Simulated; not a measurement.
## Electronic structure of C$_{2}$Al$_{2}$Cl$_{4}$N$_{2}$S$_{2}$ ((Cl2Al-mu-NCS)2) in real space

Input

```
crystal:
  periodic: [false, false, false]
  atoms:
    - {symbol: Al, position_ang: [-0.255615, 1.307570, 0.542047]}
    - {symbol: Cl, position_ang: [-2.063721, 1.694819, 1.524399]}
    - {symbol: Cl, position_ang: [1.177347, 2.822022, 0.349470]}
    - {symbol: N, position_ang: [0.537954, -0.364786, 1.133480]}
    - {symbol: C, position_ang: [1.057479, -0.702359, 2.192238]}
    - {symbol: S, position_ang: [1.713727, -1.128245, 3.528161]}
    - {symbol: Al, position_ang: [0.236370, -1.314271, -0.535075]}
    - {symbol: Cl, position_ang: [-1.219369, -2.804375, -0.323771]}
    - {symbol: Cl, position_ang: [2.032983, -1.737506, -1.523555]}
    - {symbol: N, position_ang: [-0.537833, 0.364632, -1.133594]}
    - {symbol: C, position_ang: [-1.029567, 0.711950, -2.202425]}
    - {symbol: S, position_ang: [-1.649765, 1.150560, -3.551387]}
basis:
  gaussian: {orbitals: def2-TZVP, initial_orbitals: start.molden}
hamiltonian: {xc: pbe0, dispersion: d4}
scf: {omitted_lower_state_checks: [starts]}
output: {orbitals: {seedname: orbitals}}
```

Command:

```sh
dft run in.yaml --threads 4 --pin off --events-out ev --progress --plain --max-ram 6963MiB
```

Geometry: PBE0-D4/def2-SVP.

Method: RKS PBE0-D4/def2-TZVP.

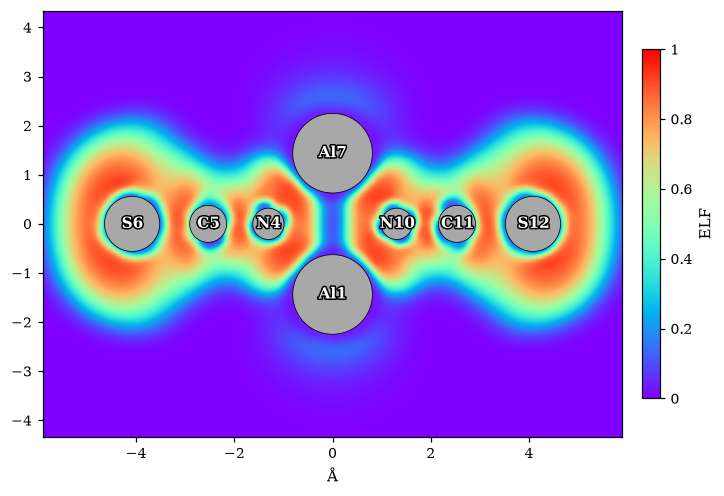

Figure 1. Electron localisation function on the plane of atoms N4, Al7 and N10. Grey discs cover the atomic cores.

> What does the map show?

- The section cuts through Al, N, C and S sites.
- C–N (1.23 Å): the ELF peaks at about 0.85 between the atoms (a multiple bond).
- C–S (1.55 Å): the ELF peaks at about 0.90 between the atoms; a covalent bond.
- Al–N (1.94 Å): the ELF peaks at about 0.90 in the valence shell of N, 0.7 Å from its nucleus, and is about 0.65 at the midpoint.
- The ELF also peaks beside S6 and S12, away from the bonds: lone-pair regions.

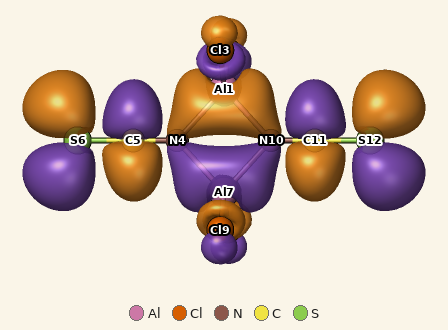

Figure 2. One frontier orbital at ±0.05 Å⁻³ᐟ² (orange and purple are the two phases), seen across its widest extent.

> Which orbital is it: HOMO or LUMO?

The LUMO, at −2.72 eV. By Hirshfeld shares it lies mainly on S6 (about 20 %), S12 (about 20 %), C5 (about 15 %), C11 (about 15 %), N4 (about 5 %) and N10 (about 5 %).

The PBE0-D4/def2-TZVP single point behind this (12 atoms in its input) took 30 s (wall time) on 4 threads of Arm Neoverse V2. The host was shared, and the program was a development build.
